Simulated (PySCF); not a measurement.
**One shape, several levels: C3H8O (methoxyethane)**

Wanted: a comparison of 6 runs (B2PLYP/6-31G*, BHLYP/6-31G*, PBE/6-31G*, TPSS/6-31G*, wB97M-V/6-31G*, SCS-MP2/6-31G*) of C3H8O (methoxyethane). 

Program for the calculation: PySCF 2.14.0.

2 further runs of the same task are left out: 2 set aside as unsound or not needed.

## (1) The molecule

C3H8O: 12 atoms, total charge 0, spin state singlet. SMILES: `CCOC`. The coordinates come from a PBE0-D4/def2-TZVP relaxation. This is one conformer, not always the lowest.

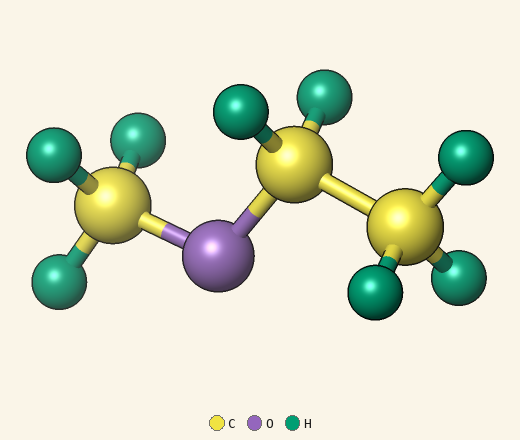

The structure, seen from a chosen angle (carbon yellow, oxygen purple, hydrogen teal).

## (2) The energy at B2PLYP/6-31G(d) (spherical functions) (run 1)

The input, calc.py:

```python
from pyscf import gto, dft, mp

molecule = gto.M(
    atom='''
C     -2.933611     0.952989     1.386681
C     -0.801622    -0.581847     0.287238
O      1.183724     1.052388    -0.373410
C      3.245227    -0.234326    -1.412192
H     -3.616558     2.332678     0.013417
H     -2.302631     1.970228     3.067026
H     -4.504918    -0.275522     1.916938
H     -1.444507    -1.630456    -1.392728
H     -0.129257    -1.992527     1.663148
H      4.690678     1.161237    -1.868750
H      4.040423    -1.611369    -0.074455
H      2.718560    -1.247408    -3.148473
''',
    unit='bohr',
    verbose=3,
    basis='6-31g*',
    max_memory=1860,
)

calc0 = dft.RKS(molecule, xc='0.53*HF + 0.47*B88, 0.73*LYP')
calc0.grids.level = 5
calc0.conv_tol = 1e-10
calc0.kernel()
if not calc0.converged:
    calc0 = calc0.newton().run(calc0.mo_coeff, calc0.mo_occ)

pt = mp.MP2(calc0, frozen=4).run()
e_tot = calc0.e_tot + 0.27 * pt.e_corr
print('PT2 part  %.8f' % (0.27 * pt.e_corr))
print('Final energy', e_tot)
```

Started as:

```console
$ OMP_NUM_THREADS=1 python calc.py
```

Log:

```text
converged SCF energy = -193.91847908595
E(RMP2) = -194.604876181693  E_corr = -0.68639709574239
E(SCS-RMP2) = -194.598097770662  E_corr = -0.679618684712286
PT2 part  -0.18532722
Final energy -194.1038063018006
```

Wall time 23 s (1 thread of Intel Xeon at 2.70GHz, shared host); peak memory 0.37 GiB.

## (3) The energy at BHLYP/6-31G(d) (spherical functions) (run 2)

The input, geometry.xyz:

```xyz
12
C3H8O
C     -1.552400     0.504300     0.733800
C     -0.424200    -0.307900     0.152000
O      0.626400     0.556900    -0.197600
C      1.717300    -0.124000    -0.747300
H     -1.913800     1.234400     0.007100
H     -1.218500     1.042600     1.623000
H     -2.383900    -0.145800     1.014400
H     -0.764400    -0.862800    -0.737000
H     -0.068400    -1.054400     0.880100
H      2.482200     0.614500    -0.988900
H      2.138100    -0.852700    -0.039400
H      1.438600    -0.660100    -1.666100
```

The input, calc.py:

```python
# CCOC
from pyscf import gto, dft

system = gto.Mole()
system.atom = 'geometry.xyz'
system.spin = 0
system.verbose = 3
system.basis = '6-31g*'
system.max_memory = 1860
system.build()

myscf = dft.RKS(system)
myscf.xc = 'bhandhlyp'
myscf.grids.level = 5
myscf.conv_tol = 1e-10
myscf.kernel()
if not myscf.converged:
    myscf = myscf.newton().run(myscf.mo_coeff, myscf.mo_occ)

e_tot = myscf.e_tot
print('Final energy', e_tot)
```

Started as:

```console
$ OMP_NUM_THREADS=1 python calc.py
```

Log:

```text
converged SCF energy = -194.21946426651
Final energy -194.21946426650987
```

Wall time 23 s (1 thread of Intel Xeon at 2.70GHz, shared host); peak memory 0.37 GiB.

Runs 3 to 5 aren't shown in full; the table further down has their settings and results.

## (4) The energy at SCS-MP2/6-31G(d) (spherical functions) (run 6)

The input, calc.py:

```python
from pyscf import gto, mp

mol = gto.M(
    atom=[
    ('C', (-1.552400, 0.504300, 0.733800)),
    ('C', (-0.424200, -0.307900, 0.152000)),
    ('O', (0.626400, 0.556900, -0.197600)),
    ('C', (1.717300, -0.124000, -0.747300)),
    ('H', (-1.913800, 1.234400, 0.007100)),
    ('H', (-1.218500, 1.042600, 1.623000)),
    ('H', (-2.383900, -0.145800, 1.014400)),
    ('H', (-0.764400, -0.862800, -0.737000)),
    ('H', (-0.068400, -1.054400, 0.880100)),
    ('H', (2.482200, 0.614500, -0.988900)),
    ('H', (2.138100, -0.852700, -0.039400)),
    ('H', (1.438600, -0.660100, -1.666100)),
],
    charge=0,
    basis='6-31g*',
    max_memory=1860,
    verbose=4,
)

hf = mol.RHF()
hf.conv_tol = 1e-10
hf.kernel()
if not hf.converged:
    hf = hf.newton().run(hf.mo_coeff, hf.mo_occ)

pt = mp.MP2(hf, frozen=4).run()
energy = hf.e_tot + 1.2 * pt.e_corr_os + pt.e_corr_ss / 3
print('E = %.10f Eh' % energy)
```

Started as:

```console
$ OMP_NUM_THREADS=1 python calc.py
```

Log:

```text
PySCF version 2.14.0

[... 66 lines left out ...]
converged SCF energy = -193.102872717114
[... 1 line left out ...]
******** <class 'pyscf.mp.mp2.RMP2'> ********
nocc = 13, nmo = 68
frozen orbitals 4
E(RMP2) = -193.667279060729  E_corr = -0.564406343614997
E(SCS-RMP2) = -193.661993426774  E_corr = -0.559120709659527
E_corr(same-spin) = -0.136346426167464
E_corr(oppo-spin) = -0.428059917447533
E = -193.6619934268 Eh
```

It took 2.1 s on 1 thread of Intel Xeon at 2.70GHz, shared host; peak memory 0.16 GiB.

## (5) The series

```
run                                 level  frozen core orbitals  nlc grid  energy (Eh)  dipole moment (D) of the reference  HOMO energy (eV)  LUMO energy (eV)  wall time
  1   B2PLYP/6-31G* (spherical functions)                     4         –  -194.103806                                1.25             -8.66              4.14       23 s
  2    BHLYP/6-31G* (spherical functions)                     –         –  -194.219464                                1.25             -8.68              3.82       23 s
  3      PBE/6-31G* (spherical functions)                     –         –  -194.077988                                1.02             -5.38              1.90       25 s
  4     TPSS/6-31G* (spherical functions)                     –         –  -194.367371                                1.07             -5.54              2.22       41 s
  5  wB97M-V/6-31G* (spherical functions)                     –         1  -194.231342                                1.15             -9.47              4.88    2.5 min
  6  SCS-MP2/6-31G* (spherical functions)                     4         –  -193.661993                                1.39            -11.29              6.41      2.1 s
```

## (6) Outcome

```
                                          quantity          value
                               run 6: total energy  -193.66199 Eh
       run 6: dipole moment (Hartree–Fock density)         1.39 D
        run 6: HOMO energy (Hartree–Fock orbitals)      -11.29 eV
        run 6: LUMO energy (Hartree–Fock orbitals)        6.41 eV
      run 6: HOMO–LUMO gap (Hartree–Fock orbitals)       17.70 eV
run 6: correlation energy (4 core orbitals frozen)     -559.1 mEh
```

**Reading.** Over runs 1, 2, 3, 4, 5 the dipole moment (its size) runs from 1.02 D (PBE/6-31G*) to 1.25 D (BHLYP/6-31G*). Over runs 1, 2, 3, 4, 5 the HOMO–LUMO gap runs from 7.28 eV (PBE/6-31G*) to 14.35 eV (wB97M-V/6-31G*). Totals of different functionals can't be ranked against each other. All runs together took 4.4 min, the longest 2.5 min.
